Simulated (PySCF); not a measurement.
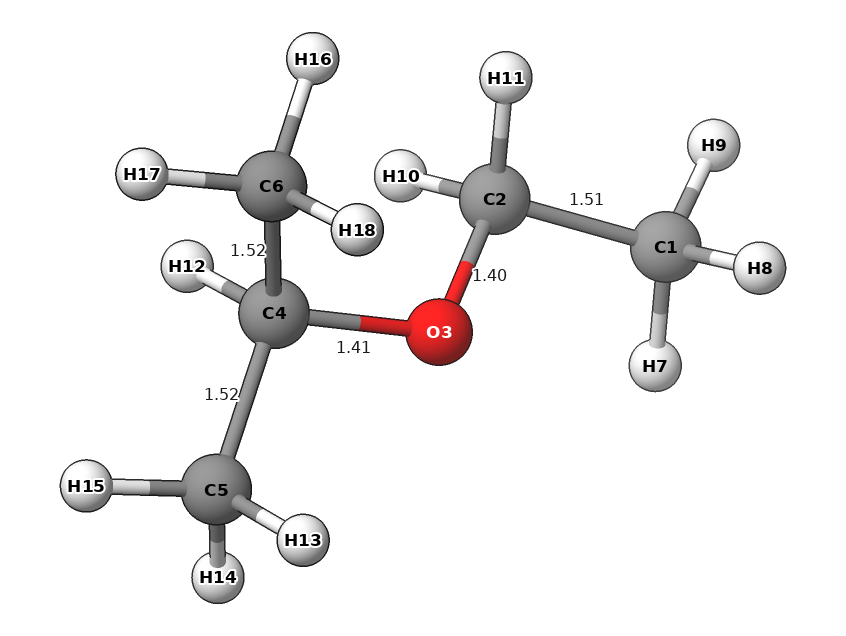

Bond lengths are marked in Å; every bond is drawn as one stick. The geometry was computed by an optimisation with PBE0-D3(BJ)/def2-SVP. No frequency run is at hand to confirm it as a minimum.

**Which of the marked bonds are single, double, triple or aromatic?**

C1–C2 single; C2–O3 single; O3–C4 single; C4–C5 single; C4–C6 single.

**Write the SMILES.**

CCOC(C)C

Time and hardware: the PBE0-D3(BJ)/def2-SVP geometry optimisation behind this (18 atoms in its input) took 55 s on one thread (processor not recorded).
